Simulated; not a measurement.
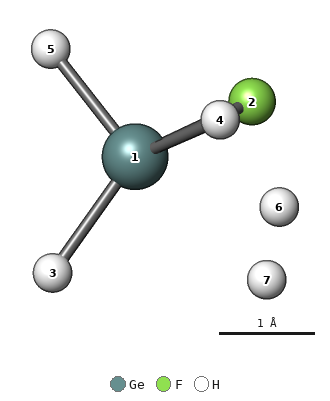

Figure 1. The starting structure (ball-and-stick view, seen at a tilt; atoms are numbered from 1 in the order of the input). Sticks mark near contacts. Bond lengths as drawn: F–Ge 2.11 Å and Ge–H 1.50 to 1.51 Å.

**Run report: GeH5F, geometry relaxation**

The run: geometry relaxation of GeH5F. Method and program: RKS LDA/def2-TZVP.

The input holds or restrains some coordinates. It belongs to a series of runs on one base structure; here: pulled along the bonds that form and break, towards end B. Figures and captions count atoms from 1; the log counts them from 0 in places.

### The input
```yaml
crystal:
  periodic: [false, false, false]
  atoms:
    - { symbol: Ge, position_ang: [-0.5676, -0.2257, -0.0469] }
    - { symbol: F, position_ang: [0.6861, 1.4659, -0.0071] }
    - { symbol: H, position_ang: [-0.5454, -1.4252, -0.9621] }
    - { symbol: H, position_ang: [-0.6931, -0.4577, 1.426] }
    - { symbol: H, position_ang: [-1.6077, 0.7334, -0.5769] }
    - { symbol: H, position_ang: [1.3298, 0.443, 0.0692] }
    - { symbol: H, position_ang: [1.3978, -0.5337, 0.0977] }
basis:
  gaussian: { orbitals: def2-TZVP }
hamiltonian:
  xc: lda
relax:
  f_tol: 0.15
  max_steps: 25
  restrain:
    - { distance: [0, 6], at: 1.51, k: 30.0 }
    - { distance: [5, 1], at: 0.88, k: 30.0 }
    - { distance: [0, 1], at: 3.07, k: 30.0 }
    - { distance: [5, 6], at: 1.92, k: 30.0 }
```

Launched with:
```bash
dft run input.yaml --threads 2 --pin off --max-ram 3072MiB --backend cpu --events-out ev --progress --plain --runs-dir out
```

### The program's output
```
The last accepted step is kept in [file] (removed where the run ends without a failure and the disk answers)
Engine: dft, aarch64-unknown-linux-gnu
Functional definition: SPW92
  exchange = slater_x
  correlation = pw_c
734 factors; their error is unknown
mean field evaluation 1: about -59208.7733 eV, gradient 4.4e1 eV
mean field evaluation 2: about -59193.6337 eV, gradient 1.1e2 eV
mean field evaluation 4: about -59211.1582 eV, gradient 4.7e0 eV
mean field evaluation 8: about -59211.1606 eV, gradient 1.5e-1 eV
mean field evaluation 16: about -59211.1607 eV, gradient 1.9e-5 eV
mean field -59211.16067635 eV, -2175.9700200895 hartree, gradient 1.9e-5 eV, S^2 0.000000; 0 other end points of the search recorded, 0 dependent functions left out
the calculation of the forces begins
reference -59211.16070754 eV, -2175.9700212359 hartree; 23, 23 occupied and 86, 86 virtual orbitals, 734 factors
relax step   1: F+E_penalty+E_count = -59211.16067635 eV  Δ(F+E_penalty+E_count) = +0.000e0 eV  max|allowed force component| = 1.148e0 eV/Å  E_restraint = 32.37711292 eV  max|allowed force component, restraints' pulls added| = 3.615e1 eV/Å  Δτ_max = 0.0000 Å  (25 SCF iters, accepted)
  distance Ge 0 - H 6 = 1.9946 Å
  distance H 5 - F 1 = 1.2110 Å
  distance Ge 0 - F 1 = 2.1059 Å
  distance H 5 - H 6 = 0.9795 Å
these checks for a lower state are left out or cut short: starts, cluster_reference, orbital_swaps, neighbouring_geometries, increment
734 factors; their error is unknown
mean field -59211.04148833 eV, -2175.9656400106 hartree, gradient 9.7e-6 eV, S^2 0.000000; 0 other end points of the search recorded, 0 dependent functions left out
[... from here on the field's lines of each further geometry are left out, up to the last ...]
relax step   2: F+E_penalty+E_count = -59211.04148833 eV  Δ(F+E_penalty+E_count) = +1.192e-1 eV  max|allowed force component| = 1.875e0 eV/Å  E_restraint = 14.98536006 eV  max|allowed force component, restraints' pulls added| = 2.468e1 eV/Å  Δτ_max = 0.1933 Å  (33 SCF iters, accepted)
relax step   3: F+E_penalty+E_count = -59211.12553268 eV  Δ(F+E_penalty+E_count) = -8.404e-2 eV  max|allowed force component| = 3.107e0 eV/Å  E_restraint = 4.66749456 eV  max|allowed force component, restraints' pulls added| = 1.063e1 eV/Å  Δτ_max = 0.1946 Å  (33 SCF iters, accepted)
relax step   4: F+E_penalty+E_count = -59211.51359550 eV  Δ(F+E_penalty+E_count) = -3.881e-1 eV  max|allowed force component| = 2.828e0 eV/Å  E_restraint = 0.56978387 eV  max|allowed force component, restraints' pulls added| = 6.464e0 eV/Å  Δτ_max = 0.1947 Å  (33 SCF iters, accepted)
relax step   5: F+E_penalty+E_count = -59212.07481069 eV  Δ(F+E_penalty+E_count) = -5.612e-1 eV  max|allowed force component| = 2.827e0 eV/Å  E_restraint = 0.01364106 eV  max|allowed force component, restraints' pulls added| = 2.388e0 eV/Å  Δτ_max = 0.1994 Å  (27 SCF iters, accepted)
relax step   6: F+E_penalty+E_count = -59212.35363478 eV  Δ(F+E_penalty+E_count) = -2.788e-1 eV  max|allowed force component| = 1.309e0 eV/Å  E_restraint = 0.02603842 eV  max|allowed force component, restraints' pulls added| = 4.499e-1 eV/Å  Δτ_max = 0.1999 Å  (32 SCF iters, accepted)
relax step   7: F+E_penalty+E_count = -59212.45525897 eV  Δ(F+E_penalty+E_count) = -1.016e-1 eV  max|allowed force component| = 1.006e0 eV/Å  E_restraint = 0.02890827 eV  max|allowed force component, restraints' pulls added| = 2.575e-1 eV/Å  Δτ_max = 0.2000 Å  (28 SCF iters, accepted)
relax step   8: F+E_penalty+E_count = -59212.46263480 eV  Δ(F+E_penalty+E_count) = -7.376e-3 eV  max|allowed force component| = 1.217e0 eV/Å  E_restraint = 0.02404421 eV  max|allowed force component, restraints' pulls added| = 1.253e-1 eV/Å  Δτ_max = 0.1426 Å  (26 SCF iters, accepted)
relax step   9: F+E_penalty+E_count = -59212.47554492 eV  Δ(F+E_penalty+E_count) = -1.291e-2 eV  max|allowed force component| = 4.516e-1 eV/Å  E_restraint = 0.08670863 eV  max|allowed force component, restraints' pulls added| = 2.593e0 eV/Å  Δτ_max = 0.1950 Å  (33 SCF iters, rejected (line search))
relax step  10: F+E_penalty+E_count = -59212.47773921 eV  Δ(F+E_penalty+E_count) = -1.510e-2 eV  max|allowed force component| = 5.675e-1 eV/Å  E_restraint = 0.04140112 eV  max|allowed force component, restraints' pulls added| = 9.296e-1 eV/Å  Δτ_max = 0.0928 Å  (28 SCF iters, rejected (line search))
relax step  11: F+E_penalty+E_count = -59212.47020319 eV  Δ(F+E_penalty+E_count) = -7.568e-3 eV  max|allowed force component| = 9.657e-1 eV/Å  E_restraint = 0.02945767 eV  max|allowed force component, restraints' pulls added| = 2.064e-1 eV/Å  Δτ_max = 0.0449 Å  (27 SCF iters, accepted)
the calculation of the forces begins
reference -59212.46985109 eV, -2176.0181313741 hartree; 23, 23 occupied and 86, 86 virtual orbitals, 734 factors
relax step  12: F+E_penalty+E_count = -59212.46982044 eV  Δ(F+E_penalty+E_count) = +3.828e-4 eV  max|allowed force component| = 1.085e0 eV/Å  E_restraint = 0.02624501 eV  max|allowed force component, restraints' pulls added| = 6.702e-3 eV/Å  Δτ_max = 0.0669 Å  (27 SCF iters, accepted)
```

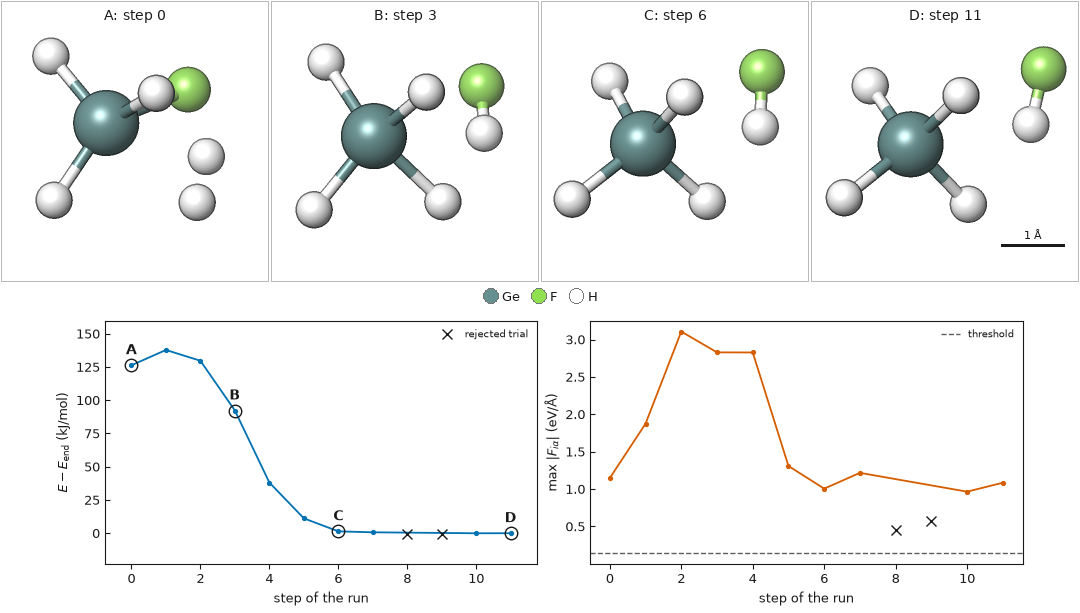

Figure 2. Frames of the restrained relaxation (ball-and-stick view, seen at a tilt) above the curves, on which the letters mark them (the first geometry is step 0 here and step 1 in the log).

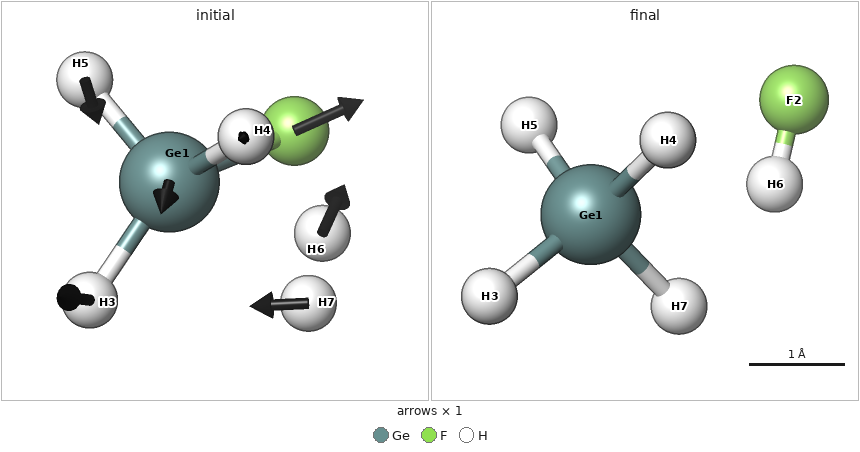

Figure 3. Before (left) and after (right) the restrained relaxation, at one scale (ball-and-stick view, seen at a tilt). The black arrows give the displacements, at true length. The energy falls by 126.3 kJ/mol in 11 geometry steps. Largest force component: 1.1 eV/Å at the start, 1.1 eV/Å at the end. The line search rejected the trial steps at points 8, 9 (counted from 0) and went back. The atom that moves furthest after the best rigid fit is F2 (0.81 Å). Largest moves by element: F 0.81 Å, H 0.77 Å, Ge 0.40 Å. Distances before and after: Ge1–F2 2.106 → 3.072 Å, Ge1–H7 1.995 → 1.524 Å, F2–H6 1.211 → 0.919 Å, Ge1–H4 1.496 → 1.532 Å. New bonds form: F2–H6 (1.21 → 0.92 Å), Ge1–H7 (1.99 → 1.52 Å). Among the angles that change: H3–Ge1–H4 118.4° → 110.4°, H3–Ge1–H5 107.6° → 110.4°. (Atoms are counted from 1 in the order of the input.)

```
  distance Ge 0 - H 6 = 1.5240 Å
  distance H 5 - F 1 = 0.9192 Å
  distance Ge 0 - F 1 = 3.0717 Å
  distance H 5 - H 6 = 1.9167 Å
734 factors; their error is unknown
mean field -59212.46982044 eV, -2176.0181302477 hartree, gradient 5.8e-5 eV, S^2 0.000000; 1 other end points of the search recorded, 0 dependent functions left out
the calculation of the forces begins
reference -59212.46985109 eV, -2176.0181313741 hartree; 23, 23 occupied and 86, 86 virtual orbitals, 734 factors
Total energy: -59212.46985109 eV, -2176.0181313741 hartree
Atom 0 at    -0.505616    -0.617295    -0.102645 Å, force    -0.439172    -0.039898     0.061985 eV/Å
Atom 1 at     1.068795     1.957951     0.467063 Å, force    -0.375300     1.030351     0.512773 eV/Å
Atom 2 at    -1.060186    -1.947030    -0.634405 Å, force    -0.001140    -0.003175     0.003296 eV/Å
Atom 3 at    -0.748435    -0.501180     1.405137 Å, force     0.003691     0.005664    -0.000554 eV/Å
Atom 4 at    -1.132931     0.560869    -0.852676 Å, force    -0.004141     0.000656    -0.006702 eV/Å
Atom 5 at     1.382218     1.185782     0.079097 Å, force     0.382575    -1.085487    -0.517822 eV/Å
Atom 6 at     0.996057    -0.639097    -0.361671 Å, force     0.433486     0.091889    -0.052976 eV/Å
Dipole moment:     0.023810    -0.334628    -0.140247 e Å
```

### Trajectory as extended XYZ (Å, eV, eV/Å), 12 frames, from step=1 to step=12
```
7
Properties=species:S:1:pos:R:3:forces:R:3 step=1 energy=-59211.16068
Ge   -0.5676   -0.2257   -0.0469    1.1478   0.9144   0.1022
F     0.6861    1.4659   -0.0071   -0.6540  -0.2870  -0.1495
H    -0.5454   -1.4252   -0.9621    0.1289  -0.4774  -0.2381
H    -0.6931   -0.4577    1.4260   -0.1329  -0.2754   0.5533
H    -1.6077    0.7334   -0.5769   -0.2759   0.4226  -0.1872
H     1.3298    0.4430    0.0692    0.0973  -0.3769   0.0141
H     1.3978   -0.5337    0.0977   -0.3111   0.0797  -0.0949
7
Properties=species:S:1:pos:R:3:forces:R:3 step=2 energy=-59211.04149
Ge   -0.5601   -0.3566   -0.0400    0.9817   1.7210   0.4244
F     0.8087    1.5987   -0.0036    0.9062  -1.5377   0.1386
H    -0.5438   -1.4475   -0.9749   -0.4047  -1.8748  -1.0616
H    -0.6947   -0.4648    1.4361   -0.3710  -0.4560   0.7619
H    -1.5981    0.7244   -0.5730    0.8448  -0.2680   0.1395
H     1.3052    0.6347    0.0626   -0.8554   1.3175  -0.1391
H     1.2827   -0.6888    0.0926   -1.1016   1.0980  -0.2638
7
Properties=species:S:1:pos:R:3:forces:R:3 step=3 energy=-59211.12553
Ge   -0.5572   -0.4957   -0.0272    0.6654   3.1068   0.9892
F     0.9313    1.7041    0.0035    0.1587   0.3295   0.0580
H    -0.5551   -1.4879   -0.9974   -0.8063  -2.9541  -1.9275
H    -0.7023   -0.4736    1.4487   -0.5859  -0.6423   0.8647
H    -1.5751    0.7135   -0.5677    1.4565  -0.8855   0.3463
H     1.3142    0.8289    0.0574    0.0400  -0.2059  -0.0297
H     1.1442   -0.7893    0.0827   -0.9284   1.2515  -0.3010
7
Properties=species:S:1:pos:R:3:forces:R:3 step=4 energy=-59211.51359
Ge   -0.5692   -0.5537    0.0120   -0.0542   0.8678  -1.2833
F     1.0681    1.8424    0.0103   -0.7700   2.8285  -0.0837
H    -0.5950   -1.6161   -1.0837   -0.9006  -0.7192   0.3173
H    -0.7303   -0.4997    1.4866   -0.7071  -0.7122   0.9143
H    -1.5044    0.6612   -0.5461    1.2717  -0.6664   0.2675
H     1.3472    0.9896    0.0545    0.8708  -2.8089   0.0988
H     0.9834   -0.8237    0.0662    0.2894   1.2106  -0.2308
7
Properties=species:S:1:pos:R:3:forces:R:3 step=5 energy=-59212.07481
Ge   -0.5747   -0.5928   -0.0252    0.2078  -0.1870   0.9804
F     1.1317    1.9591    0.0129   -0.8670   2.8103  -0.0731
H    -0.7582   -1.7108   -1.0194   -0.6053  -0.7100   0.0555
H    -0.8529   -0.6383    1.5183   -0.2682  -0.4690  -0.5839
H    -1.3221    0.5973   -0.5454    0.1217   0.6473  -0.3024
H     1.4260    1.1147    0.0473    0.8726  -2.8272   0.0791
H     0.9501   -0.7292    0.0114    0.5384   0.7358  -0.1555
7
Properties=species:S:1:pos:R:3:forces:R:3 step=6 energy=-59212.35363
Ge   -0.5446   -0.6090   -0.0334   -0.1441  -0.1511   0.4059
F     1.0919    1.9871    0.1665   -0.4387   1.2878   0.2876
H    -0.8888   -1.8114   -0.9062   -0.3245  -0.2910   0.1602
H    -0.8646   -0.6465    1.4811   -0.1348  -0.2606  -0.2869
H    -1.2190    0.6144   -0.6221    0.1418   0.2864  -0.1713
H     1.4456    1.1602   -0.0133    0.4350  -1.3088  -0.2612
H     0.9794   -0.6948   -0.0727    0.4652   0.4372  -0.1343
7
Properties=species:S:1:pos:R:3:forces:R:3 step=7 energy=-59212.45526
Ge   -0.5040   -0.6323   -0.0495   -0.5507   0.0266   0.0124
F     1.0432    2.0128    0.2206   -0.3548   0.9983   0.2629
H    -1.0325   -1.8752   -0.7828    0.0070  -0.0085   0.0390
H    -0.8670   -0.6832    1.4403    0.0163  -0.0287  -0.0145
H    -1.0817    0.6428   -0.6806    0.0715  -0.0849  -0.0076
H     1.4278    1.1991    0.0235    0.3781  -1.0060  -0.2397
H     1.0141   -0.6639   -0.1717    0.4326   0.1032  -0.0525
7
Properties=species:S:1:pos:R:3:forces:R:3 step=8 energy=-59212.46264
Ge   -0.5094   -0.6169   -0.0837   -0.4380  -0.0769   0.0779
F     1.0609    1.9868    0.3597   -0.4391   1.1745   0.4374
H    -1.0448   -1.9210   -0.6899   -0.0302  -0.0200  -0.0095
H    -0.7933   -0.5826    1.4218   -0.0007   0.0214  -0.0013
H    -1.1163    0.5977   -0.7885    0.0103  -0.0009  -0.0164
H     1.4033    1.1868    0.0691    0.4477  -1.2175  -0.4313
H     0.9995   -0.6509   -0.2886    0.4499   0.1193  -0.0568
7
Properties=species:S:1:pos:R:3:forces:R:3 step=9 energy=-59212.47555 accepted=F
Ge   -0.5127   -0.6094   -0.1108   -0.4503  -0.2247   0.1400
F     1.0862    1.9478    0.5491    0.2021  -0.4516  -0.3347
H    -1.0565   -1.9694   -0.6092    0.0345   0.1700   0.0438
H    -0.7357   -0.4735    1.4051    0.0001   0.0207  -0.1278
H    -1.1443    0.5475   -0.8908   -0.0156  -0.0033   0.0167
H     1.3755    1.1974    0.0391   -0.2107   0.3637   0.3228
H     0.9874   -0.6403   -0.3826    0.4399   0.1252  -0.0607
7
Properties=species:S:1:pos:R:3:forces:R:3 step=10 energy=-59212.47774 accepted=F
Ge   -0.5094   -0.6153   -0.0950   -0.4286  -0.1419   0.0858
F     1.0701    1.9691    0.4503   -0.1626   0.5048   0.2541
H    -1.0548   -1.9432   -0.6531    0.0079   0.0649   0.0152
H    -0.7697   -0.5345    1.4145    0.0044   0.0251  -0.0393
H    -1.1226    0.5758   -0.8345   -0.0087   0.0045  -0.0074
H     1.3893    1.1943    0.0473    0.1629  -0.5675  -0.2537
H     0.9970   -0.6463   -0.3297    0.4246   0.1102  -0.0547
7
Properties=species:S:1:pos:R:3:forces:R:3 step=11 energy=-59212.47020
Ge   -0.5060   -0.6195   -0.0871   -0.4499  -0.0781   0.0575
F     1.0602    1.9774    0.4036   -0.3311   0.9164   0.4058
H    -1.0554   -1.9294   -0.6746    0.0012   0.0142   0.0131
H    -0.7816   -0.5564    1.4193    0.0083   0.0120  -0.0136
H    -1.1121    0.5863   -0.8088   -0.0012   0.0022  -0.0119
H     1.3933    1.1907    0.0571    0.3387  -0.9657  -0.4013
H     1.0014   -0.6491   -0.3096    0.4340   0.0990  -0.0496
7
Properties=species:S:1:pos:R:3:forces:R:3 step=12 energy=-59212.46982
Ge   -0.5056   -0.6173   -0.1026   -0.4392  -0.0399   0.0620
F     1.0688    1.9580    0.4671   -0.3753   1.0304   0.5128
H    -1.0602   -1.9470   -0.6344   -0.0011  -0.0032   0.0033
H    -0.7484   -0.5012    1.4051    0.0037   0.0057  -0.0006
H    -1.1329    0.5609   -0.8527   -0.0041   0.0007  -0.0067
H     1.3822    1.1858    0.0791    0.3826  -1.0855  -0.5178
H     0.9961   -0.6391   -0.3617    0.4335   0.0919  -0.0530
```

### Key numbers

- outcome: converged under the restraints of the input
- total energy: −59212.4699 eV
- mean-field energy: −59212.4699 eV
- largest force (length of the vector) at the end, held atoms and coordinates included: 1.262 eV/Å
- hardware: 2 threads of Arm Neoverse V2, 24 GiB of memory available, shared host
- wall time: 8.3 s (CPU time 15 s)
- peak memory: 0.15 GiB
